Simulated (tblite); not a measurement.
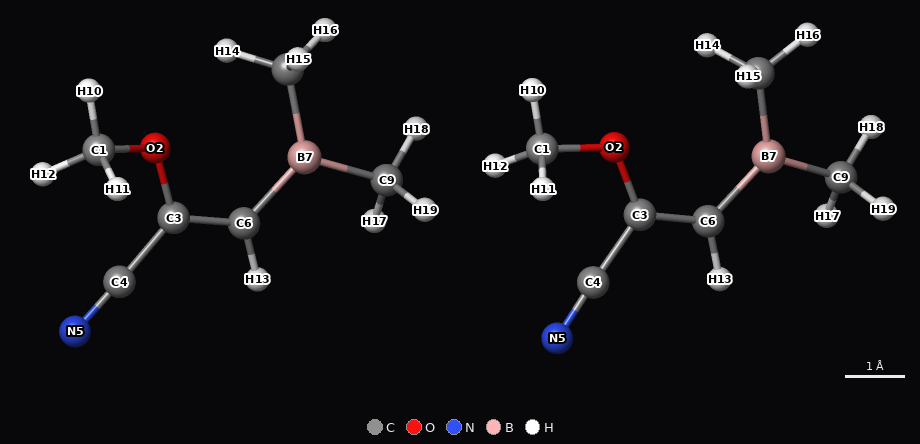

Two geometries of C₆H₁₀BNO, drawn at one scale. One is the start of a relaxation, the other its converged end. A ball-and-stick model, seen at a tilt.

Computed with GFN2-xTB geometry optimisation, gas phase in tblite 0.8.0. 

### Which geometry has the lower energy?

The right one is the relaxed one. An H atom moves most after the best rigid fit: 0.80 Å. By element the largest moves are H 0.80 Å, N 0.64 Å, C 0.48 Å, O 0.20 Å, B 0.14 Å. Among the contacts that change: C–H 1.135 → 1.087 Å, C–O 1.375 → 1.352 Å, C–O 1.434 → 1.411 Å, C–C 1.444 → 1.423 Å. Bond angles that change, for instance: B–C–H 106.2° → 112.9°, O–C–C 116.6° → 123.2°, C–B–C 126.0° → 120.9°. Groups turn about B–C by about 35°, C–O by about 25°. Over 134 geometry steps the energy falls by 41.2 kJ/mol. The run took 0.73 s on 1 thread of Arm Neoverse V2, with other jobs on the host.
